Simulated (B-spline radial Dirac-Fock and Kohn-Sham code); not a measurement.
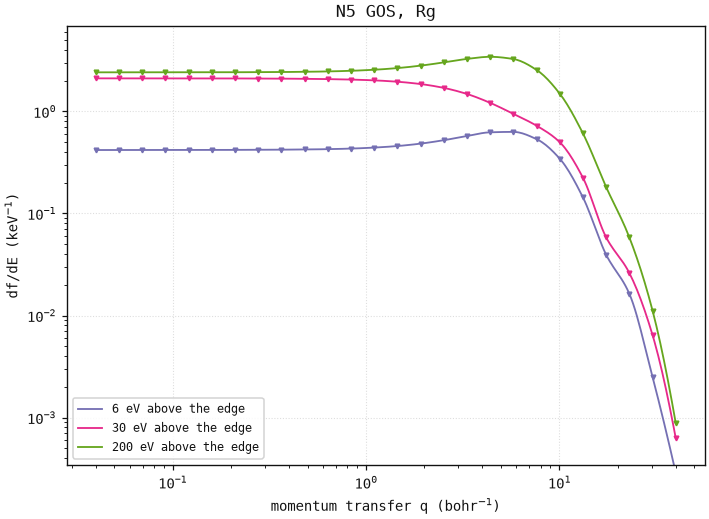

The generalised oscillator strength of one subshell against momentum transfer, at the energies in the key. The figure is for neutral Rg, N5 (4d5/2) edge at 1473.1 eV (a computed orbital energy). Computed with a B-spline radial atomic code: first Born approximation, a Dirac–Hartree–Slater potential with a Latter tail, continuum alone (no white lines).

Q: What is the optical limit 200 eV above the edge?

A: 2.42 keV⁻¹.
